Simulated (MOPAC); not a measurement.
# Geometry relaxation of GeHBrO (charge +1)

GeHBrO, charge +1, multiplicity 2, computed with PM7, unrestricted, dispersion built in (MOPAC 23.2.5).

The geometry was optimised with PM7.

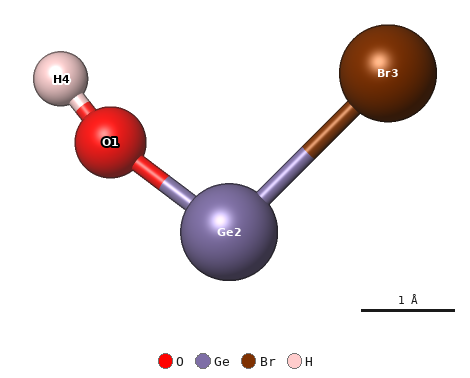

**Figure 1.** The starting structure (ball-and-stick view, seen at a tilt; atoms are numbered from 1 in the order of the input). Sticks mark near contacts. Bond lengths as drawn: Br–Ge 2.44 Å, Ge–O 1.66 Å and H–O 0.90 Å.

## Results in brief

| quantity | value |
| --- | --- |
| outcome | converged |
| total energy | −22.501351 hartree |
| dispersion energy | −0.000099 hartree |
| heat of formation | 126.39 kcal/mol |
| basis functions | 18 |
| largest force | 0.001 eV/Å |
| ⟨S²⟩ | 0.751 |
| hardware | 1 thread of Arm Neoverse V2, 24 GiB of memory available, shared host |
| peak memory | 0.073 GiB |

## Remarks

MOPAC's energies along a path are heats of formation.

## The input (input.mop)
```
CYCLES=300 CHARGE=1 DOUBLET DISP GNORM=0.05 PM7 AUX(PRECISION=6) THREADS=1
BrGeHO

O -0.823966 1 0.533035 1 -0.468639 1
Ge -0.688864 1 -0.591928 1 0.749040 1
Br 1.736917 1 -0.894194 1 0.716414 1
H -0.673057 1 1.117781 1 -1.136190 1
```

Launched with:
```bash
mopac input.mop
```

## The program's output
```
MOPAC v23.2.5
PM7 CALCULATION RESULTS

 *  PM7        - The PM7 Hamiltonian to be used
 *  DOUBLET    - SPIN STATE DEFINED AS A DOUBLET
 *
 *
 *
 *                 CHARGE ON SYSTEM = +1
 *
 *
 *
 *  THREADS=1  - MULTI-THREADING NOT USED
 *  CYCLES=    - DO A MAXIMUM OF 300 STEPS
 *  GNORM      - EXIT WHEN GRADIENT NORM DROPS BELOW 0.050
 *  AUX        - OUTPUT AUXILIARY INFORMATION
 *  DISP       - PRINT DISPERSION AND HYDROGEN BOND ENERGIES
CYCLES=300 CHARGE=1 DOUBLET DISP GNORM=0.05 PM7 AUX(PRECISION=6) THREADS=1
 BrGeHO

   ATOM   CHEMICAL          X               Y               Z
  NUMBER   SYMBOL      (ANGSTROMS)     (ANGSTROMS)     (ANGSTROMS)

     1       O         -0.82396600  *   0.53303500  *  -0.46863900  *
     2      Ge         -0.68886400  *  -0.59192800  *   0.74904000  *
     3      Br          1.73691700  *  -0.89419400  *   0.71641400  *
     4       H         -0.67305700  *   1.11778100  *  -1.13619000  *

          CARTESIAN COORDINATES

    NO.       ATOM           X           Y           Z

     1         O         -0.8240      0.5330     -0.4686
     2        Ge         -0.6889     -0.5919      0.7490
     3        Br          1.7369     -0.8942      0.7164
     4         H         -0.6731      1.1178     -1.1362

           Empirical Formula: H O Ge Br  =     4 atoms

      MOLECULAR POINT GROUP   :   Cs

 DOUBLET STATE CALCULATION

          UHF CALCULATION, NO. OF ALPHA ELECTRONS =    9
                           NO. OF BETA  ELECTRONS =    8

          Geometry optimization using EF

          DIAGONAL MATRIX USED AS START HESSIAN
```

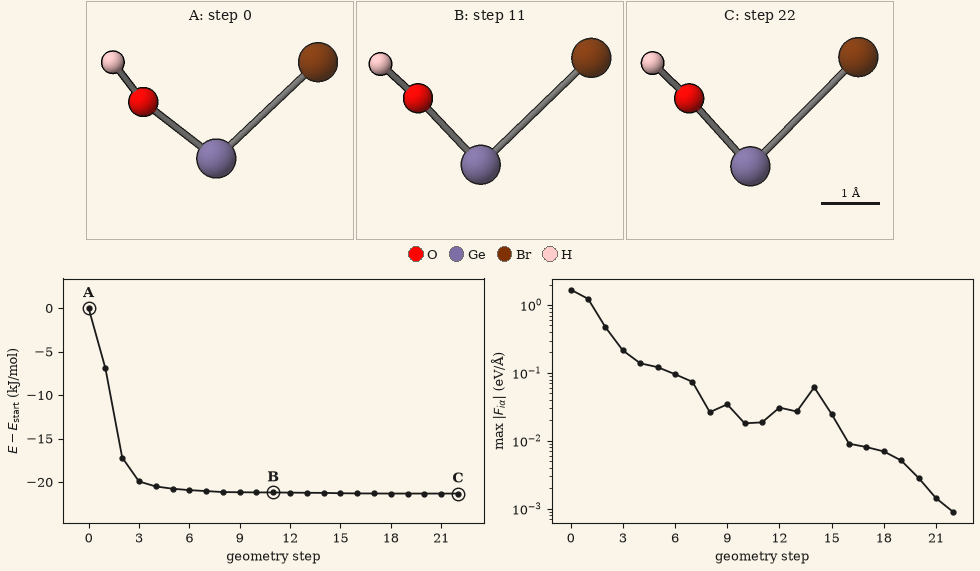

**Figure 2.** Frames of the relaxation (ball-and-stick view, seen at a tilt) above the curves, on which the letters mark them (steps are counted from 0).

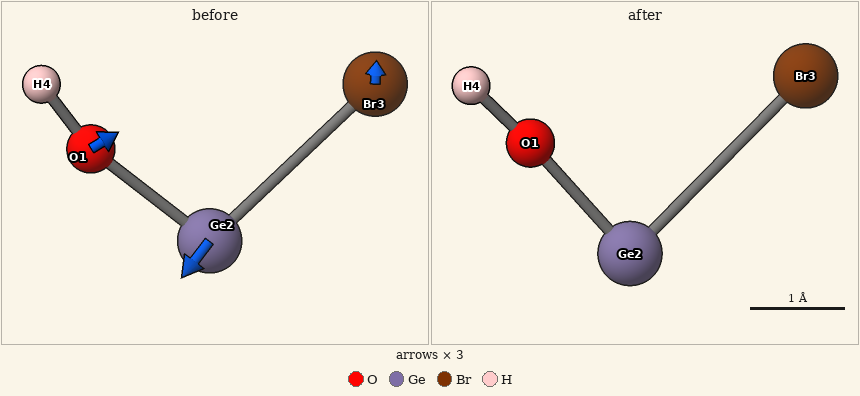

**Figure 3.** Before (left) and after (right) the relaxation, at one scale (ball-and-stick view, seen at a tilt). The blue arrows give the displacements, magnified 3 times. The atom that moves furthest after the best rigid fit is Ge2 (0.17 Å). Largest moves by element: Ge 0.17 Å, O 0.12 Å, Br 0.09 Å, H 0.02 Å. Among the contacts that change: Ge2–Br3 2.445 → 2.679 Å, O1–Ge2 1.663 → 1.647 Å, O1–H4 0.900 → 0.914 Å. Among the angles that change: O1–Ge2–Br3 98.9° → 87.0°, Ge2–O1–H4 165.6° → 176.2°. The energy falls by 21.3 kJ/mol in 22 geometry steps. Largest force component: 1.7 eV/Å at the start, 0.00089 eV/Å at the end. (Atoms are counted from 1 in the order of the input.)

```
 CYCLE:     1 TIME:   0.016 TIME LEFT:  2.00D  GRAD.:    56.940 HEAT:  131.4807
 CYCLE:     2 TIME:   0.008 TIME LEFT:  2.00D  GRAD.:    45.592 HEAT:  129.8267
 CYCLE:     3 TIME:   0.000 TIME LEFT:  2.00D  GRAD.:    20.733 HEAT:  127.3762
 CYCLE:     4 TIME:   0.000 TIME LEFT:  2.00D  GRAD.:     8.762 HEAT:  126.7189
 CYCLE:     5 TIME:   0.008 TIME LEFT:  2.00D  GRAD.:     4.833 HEAT:  126.5819
 CYCLE:     6 TIME:   0.000 TIME LEFT:  2.00D  GRAD.:     3.917 HEAT:  126.5195
 CYCLE:     7 TIME:   0.000 TIME LEFT:  2.00D  GRAD.:     3.188 HEAT:  126.4808
 CYCLE:     8 TIME:   0.000 TIME LEFT:  2.00D  GRAD.:     2.515 HEAT:  126.4551
 CYCLE:     9 TIME:   0.008 TIME LEFT:  2.00D  GRAD.:     0.959 HEAT:  126.4272
 CYCLE:    10 TIME:   0.000 TIME LEFT:  2.00D  GRAD.:     1.285 HEAT:  126.4224
 CYCLE:    11 TIME:   0.000 TIME LEFT:  2.00D  GRAD.:     0.731 HEAT:  126.4177
 CYCLE:    12 TIME:   0.008 TIME LEFT:  2.00D  GRAD.:     0.717 HEAT:  126.4171
 CYCLE:    13 TIME:   0.000 TIME LEFT:  2.00D  GRAD.:     1.869 HEAT:  126.4122
 CYCLE:    14 TIME:   0.008 TIME LEFT:  2.00D  GRAD.:     1.422 HEAT:  126.4076
 CYCLE:    15 TIME:   0.000 TIME LEFT:  2.00D  GRAD.:     1.985 HEAT:  126.4051
 CYCLE:    16 TIME:   0.000 TIME LEFT:  2.00D  GRAD.:     0.820 HEAT:  126.3948
 CYCLE:    17 TIME:   0.008 TIME LEFT:  2.00D  GRAD.:     0.330 HEAT:  126.3905
 CYCLE:    18 TIME:   0.000 TIME LEFT:  2.00D  GRAD.:     0.285 HEAT:  126.3885
 CYCLE:    19 TIME:   0.000 TIME LEFT:  2.00D  GRAD.:     0.252 HEAT:  126.3868
 CYCLE:    20 TIME:   0.008 TIME LEFT:  2.00D  GRAD.:     0.228 HEAT:  126.3868
 CYCLE:    21 TIME:   0.000 TIME LEFT:  2.00D  GRAD.:     0.107 HEAT:  126.3865
 CYCLE:    22 TIME:   0.000 TIME LEFT:  2.00D  GRAD.:     0.067 HEAT:  126.3865
 CYCLE:    23 TIME:   0.000 TIME LEFT:  2.00D  GRAD.:     0.041 HEAT:  126.3864

     GRADIENT =  0.04138 IS LESS THAN CUTOFF =  0.05000

 -------------------------------------------------------------------------------
 CYCLES=300 CHARGE=1 DOUBLET DISP GNORM=0.05 PM7 AUX(PRECISION=6) THREADS=1
 BrGeHO

     GEOMETRY OPTIMISED USING EIGENVECTOR FOLLOWING (EF).
     SCF FIELD WAS ACHIEVED

                              PM7 CALCULATION

          FINAL HEAT OF FORMATION =        126.38643 KCAL/MOL =     528.80082 KJ/MOL

          TOTAL ENERGY            =     -14119.81074 KCAL/MOL = ELECTRONIC ENERGY + CORE-CORE REPULSION
          ENERGY OF ATOMS         =      14246.25934 KCAL/MOL
                              SUM =        126.44860 KCAL/MOL
          DISPERSION ENERGY       =         -0.06218 KCAL/MOL
                              SUM =        126.38643 KCAL/MOL = FINAL HEAT OF FORMATION

          TOTAL ENERGY            =       -612.29294 EV
          ELECTRONIC ENERGY       =      -1165.07405 EV
          CORE-CORE REPULSION     =        552.78111 EV
          COSMO AREA              =        113.25 SQUARE ANGSTROMS
          COSMO VOLUME            =        102.00 CUBIC ANGSTROMS

          GRADIENT NORM           =          0.04138          =       0.02069 PER ATOM
          IONIZATION POTENTIAL    =         15.261435 EV
          ALPHA SOMO LUMO (EV)    =        -15.296 -5.648
          BETA  SOMO LUMO (EV)    =        -15.261 -7.816
          NO. OF ALPHA ELECTRONS  =          9
          NO. OF BETA  ELECTRONS  =          8
          MOLECULAR WEIGHT        =        169.5013         POINT GROUP:  Cs

          MOLECULAR DIMENSIONS (Angstroms)

            Atom       Atom       Distance
            H     4   Br     3     3.65300
           Br     3   Ge     2     1.87668
            O     1   Ge     2     0.00070

          SCF CALCULATIONS        =         26

          WALL-CLOCK TIME         =      0.078 SECONDS
          COMPUTATION TIME        =      0.052 SECONDS

   ATOM   CHEMICAL          X               Y               Z
  NUMBER   SYMBOL      (ANGSTROMS)     (ANGSTROMS)     (ANGSTROMS)

     1       O         -0.68221476  *   0.49714101  *  -0.45041982  *
     2      Ge         -0.84375638  *  -0.59268464  *   0.77335030  *
     3      Br          1.81892564  *  -0.87640514  *   0.68434666  *
     4       H         -0.65351625  *   1.10882321  *  -1.12956784  *

                             CARTESIAN COORDINATES

   1    O       -0.682214758     0.497141008    -0.450419819
   2   Ge       -0.843756377    -0.592684640     0.773350305
   3   Br        1.818925635    -0.876405137     0.684346661
   4    H       -0.653516252     1.108823207    -1.129567837

           Empirical Formula: H O Ge Br  =     4 atoms

      MOLECULAR POINT GROUP   :   Cs

          ALPHA EIGENVALUES
 -32.31026 -28.58655 -25.43805 -18.79754 -17.65837 -17.40336 -16.23692 -15.44281
 -15.29582  -5.64835  -5.26625  -3.80781   2.43571 239.42721 240.16112 240.40528
 243.00930 243.06085

           BETA EIGENVALUES
 -32.29170 -27.16638 -25.36775 -18.76066 -17.60448 -17.38634 -15.39204 -15.26143
  -7.81568  -5.64816  -5.22188  -3.74761   2.43915 243.57869 243.61599 244.72888
 244.97405 245.36735

              NET ATOMIC CHARGES AND DIPOLE CONTRIBUTIONS

  ATOM NO.   TYPE          CHARGE      No. of ELECS.   s-Pop       p-Pop       d-Pop
    1          O          -0.825884        6.8259     1.65276     5.17313
    2         Ge           1.209654        2.7903     1.92829     0.86206
    3         Br           0.226391        6.7736     1.96064     4.81147     0.00150
    4          H           0.389839        0.6102     0.61016
 DIPOLE           X         Y         Z       TOTAL
 POINT-CHG.    -3.497    -1.346     2.005     4.250
 HYBRID         0.146     0.877    -0.988     1.329
 SUM           -3.351    -0.469     1.017     3.533

          ATOMIC ORBITAL ELECTRON POPULATIONS

     Atom    s        px        py        pz      x^2-y^2     xz        z^2       yz        xy
    1  O   1.65276   1.89321   1.66325   1.61667
    2 Ge   1.92829   0.31321   0.26069   0.28815
    3 Br   1.96064   1.83150   1.53501   1.44496   0.00062   0.00012   0.00024   0.00037   0.00014
    4  H   0.61016

                    (SZ)    =    0.500000
                    (S**2)  =    0.751228

          ATOMIC ORBITAL SPIN POPULATIONS

    Atom   Total    s     px     py     pz   x^2-y^2  xz     z^2    yz     xy
         Atomic
    1  O  0.0055  0.003  0.001  0.001  0.001
    2 Ge -0.0042  0.001 -0.004 -0.000 -0.000
    3 Br  0.9979  0.004  0.002  0.450  0.542 -0.000  0.000 -0.000 -0.000  0.000
    4  H  0.0008  0.001

 *                    *
 * JOB ENDED NORMALLY *
 *                    *

 TOTAL JOB TIME:             0.08 SECONDS

 == MOPAC DONE ==
```

## Trajectory as extended XYZ (Å, eV, eV/Å), 23 frames, from step=0 to step=22
```
4
Properties=species:S:1:pos:R:3:forces:R:3 step=0 energy=5.70154
O    -0.8240    0.5330   -0.4686    0.5836  -0.5540   0.5210
Ge   -0.6889   -0.5919    0.7490   -1.6837   0.4165  -0.2026
Br    1.7369   -0.8942    0.7164    1.3765  -0.1301  -0.0645
H    -0.6731    1.1178   -1.1362   -0.2764   0.2677  -0.2539
4
Properties=species:S:1:pos:R:3:forces:R:3 step=1 energy=5.62982
O    -0.8155    0.5179   -0.4519    0.5742   0.4677  -0.6174
Ge   -0.7151   -0.5837    0.7437   -1.2335  -0.1639   0.3721
Br    1.7586   -0.8959    0.7150    1.0155  -0.1023  -0.0404
H    -0.6776    1.1234   -1.1453   -0.3562  -0.2015   0.2857
4
Properties=species:S:1:pos:R:3:forces:R:3 step=2 energy=5.52356
O    -0.7917    0.5236   -0.4675    0.3315  -0.3128   0.3274
Ge   -0.7779   -0.5839    0.7544   -0.4709   0.1192  -0.0740
Br    1.8094   -0.8985    0.7102    0.3153  -0.0428  -0.0006
H    -0.6912    1.1254   -1.1308   -0.1759   0.2364  -0.2529
4
Properties=species:S:1:pos:R:3:forces:R:3 step=3 energy=5.49505
O    -0.7710    0.5209   -0.4657    0.2143  -0.0536   0.0513
Ge   -0.8179   -0.5831    0.7593   -0.0990   0.1519  -0.1605
Br    1.8395   -0.8991    0.7063    0.0186  -0.0163   0.0153
H    -0.7031    1.1355   -1.1449   -0.1339  -0.0820   0.0938
4
Properties=species:S:1:pos:R:3:forces:R:3 step=4 energy=5.48911
O    -0.7603    0.5137   -0.4618    0.1386   0.0449  -0.0267
Ge   -0.8336   -0.5794    0.7580    0.0123  -0.0673   0.0565
Br    1.8507   -0.8990    0.7044   -0.0731  -0.0026   0.0137
H    -0.7112    1.1312   -1.1328   -0.0778   0.0250  -0.0436
4
Properties=species:S:1:pos:R:3:forces:R:3 step=5 energy=5.48641
O    -0.7551    0.5144   -0.4622    0.1216   0.0307  -0.0139
Ge   -0.8362   -0.5805    0.7594    0.0271  -0.0246   0.0108
Br    1.8512   -0.8983    0.7036   -0.0832   0.0080   0.0036
H    -0.7143    1.1320   -1.1362   -0.0655  -0.0140  -0.0005
4
Properties=species:S:1:pos:R:3:forces:R:3 step=6 energy=5.48473
O    -0.7490    0.5147   -0.4623    0.0956  -0.0038   0.0154
Ge   -0.8356   -0.5818    0.7606    0.0256   0.0115  -0.0249
Br    1.8483   -0.8971    0.7028   -0.0732   0.0117  -0.0020
H    -0.7178    1.1315   -1.1378   -0.0480  -0.0194   0.0115
4
Properties=species:S:1:pos:R:3:forces:R:3 step=7 energy=5.48361
O    -0.7436    0.5141   -0.4619    0.0740  -0.0103   0.0187
Ge   -0.8341   -0.5827    0.7612    0.0150   0.0150  -0.0249
Br    1.8448   -0.8959    0.7020   -0.0568   0.0127  -0.0055
H    -0.7211    1.1305   -1.1379   -0.0322  -0.0174   0.0117
4
Properties=species:S:1:pos:R:3:forces:R:3 step=8 energy=5.48240
O    -0.7317    0.5121   -0.4603    0.0264  -0.0006   0.0035
Ge   -0.8314   -0.5842    0.7623   -0.0023   0.0047  -0.0069
Br    1.8377   -0.8934    0.7002   -0.0234   0.0091  -0.0065
H    -0.7276    1.1279   -1.1371   -0.0007  -0.0132   0.0099
4
Properties=species:S:1:pos:R:3:forces:R:3 step=9 energy=5.48219
O    -0.7176    0.5098   -0.4586   -0.0255   0.0017  -0.0037
Ge   -0.8289   -0.5859    0.7636   -0.0224  -0.0104   0.0170
Br    1.8297   -0.8903    0.6980    0.0135   0.0071  -0.0098
H    -0.7344    1.1244   -1.1355    0.0345   0.0015  -0.0036
4
Properties=species:S:1:pos:R:3:forces:R:3 step=10 energy=5.48199
O    -0.7245    0.5109   -0.4594    0.0021  -0.0036   0.0041
Ge   -0.8306   -0.5850    0.7630   -0.0132  -0.0065   0.0093
Br    1.8339   -0.8918    0.6990   -0.0071   0.0119  -0.0120
H    -0.7306    1.1260   -1.1362    0.0181  -0.0017  -0.0013
4
Properties=species:S:1:pos:R:3:forces:R:3 step=11 energy=5.48196
O    -0.7239    0.5108   -0.4594    0.0008  -0.0041   0.0042
Ge   -0.8310   -0.5851    0.7631   -0.0103  -0.0053   0.0077
Br    1.8340   -0.8917    0.6989   -0.0092   0.0122  -0.0121
H    -0.7302    1.1259   -1.1363    0.0187  -0.0028   0.0002
4
Properties=species:S:1:pos:R:3:forces:R:3 step=12 energy=5.48175
O    -0.7113    0.5087   -0.4576   -0.0309  -0.0247   0.0188
Ge   -0.8366   -0.5871    0.7660    0.0263   0.0283  -0.0304
Br    1.8326   -0.8883    0.6954   -0.0262   0.0093  -0.0060
H    -0.7196    1.1219   -1.1370    0.0308  -0.0129   0.0176
4
Properties=species:S:1:pos:R:3:forces:R:3 step=13 energy=5.48155
O    -0.7130    0.5087   -0.4575   -0.0203  -0.0206   0.0141
Ge   -0.8360   -0.5870    0.7658    0.0156   0.0198  -0.0200
Br    1.8323   -0.8884    0.6955   -0.0223   0.0109  -0.0085
H    -0.7161    1.1218   -1.1368    0.0271  -0.0100   0.0144
4
Properties=species:S:1:pos:R:3:forces:R:3 step=14 energy=5.48144
O    -0.7126    0.5055   -0.4546    0.0614   0.0100  -0.0262
Ge   -0.8358   -0.5884    0.7674   -0.0334  -0.0131   0.0215
Br    1.8279   -0.8851    0.6925   -0.0008   0.0084  -0.0090
H    -0.6795    1.1164   -1.1351   -0.0272  -0.0054   0.0137
4
Properties=species:S:1:pos:R:3:forces:R:3 step=15 energy=5.48100
O    -0.7059    0.5048   -0.4544    0.0248  -0.0085  -0.0042
Ge   -0.8370   -0.5890    0.7681   -0.0162  -0.0042   0.0105
Br    1.8267   -0.8841    0.6917   -0.0027   0.0067  -0.0068
H    -0.6856    1.1156   -1.1344   -0.0060   0.0059   0.0005
4
Properties=species:S:1:pos:R:3:forces:R:3 step=16 energy=5.48081
O    -0.6965    0.5025   -0.4530    0.0012  -0.0091  -0.0032
Ge   -0.8392   -0.5903    0.7698   -0.0044   0.0009   0.0043
Br    1.8239   -0.8816    0.6893   -0.0016   0.0024  -0.0022
H    -0.6793    1.1130   -1.1334    0.0048   0.0058   0.0011
4
Properties=species:S:1:pos:R:3:forces:R:3 step=17 energy=5.48073
O    -0.6912    0.5007   -0.4519   -0.0021  -0.0081  -0.0028
Ge   -0.8409   -0.5912    0.7711   -0.0018   0.0019   0.0023
Br    1.8221   -0.8797    0.6875   -0.0012   0.0004   0.0000
H    -0.6703    1.1111   -1.1323    0.0051   0.0059   0.0005
4
Properties=species:S:1:pos:R:3:forces:R:3 step=18 energy=5.48065
O    -0.6814    0.4969   -0.4499    0.0060  -0.0017  -0.0034
Ge   -0.8444   -0.5929    0.7737    0.0021   0.0012  -0.0001
Br    1.8187   -0.8759    0.6838   -0.0011  -0.0017   0.0021
H    -0.6490    1.1076   -1.1297   -0.0070   0.0022   0.0013
4
Properties=species:S:1:pos:R:3:forces:R:3 step=19 energy=5.48065
O    -0.6861    0.4986   -0.4510    0.0033  -0.0039  -0.0024
Ge   -0.8426   -0.5921    0.7724   -0.0022  -0.0025   0.0051
Br    1.8203   -0.8778    0.6856   -0.0012   0.0022  -0.0022
H    -0.6599    1.1096   -1.1308    0.0001   0.0041  -0.0005
4
Properties=species:S:1:pos:R:3:forces:R:3 step=20 energy=5.48064
O    -0.6833    0.4977   -0.4506   -0.0001  -0.0029  -0.0015
Ge   -0.8434   -0.5925    0.7730   -0.0005   0.0000   0.0015
Br    1.8193   -0.8769    0.6848   -0.0005   0.0002  -0.0001
H    -0.6561    1.1089   -1.1301    0.0011   0.0026   0.0001
4
Properties=species:S:1:pos:R:3:forces:R:3 step=21 energy=5.48064
O    -0.6820    0.4971   -0.4504   -0.0008  -0.0014  -0.0012
Ge   -0.8438   -0.5927    0.7734    0.0005   0.0006   0.0000
Br    1.8189   -0.8764    0.6843   -0.0003  -0.0007   0.0008
H    -0.6535    1.1087   -1.1296    0.0006   0.0014   0.0003
4
Properties=species:S:1:pos:R:3:forces:R:3 step=22 energy=5.48063
O    -0.6822    0.4971   -0.4504    0.0004  -0.0006  -0.0006
Ge   -0.8438   -0.5927    0.7733    0.0005   0.0002   0.0001
Br    1.8189   -0.8764    0.6843   -0.0003  -0.0005   0.0006
H    -0.6535    1.1088   -1.1296   -0.0007   0.0009   0.0000
```
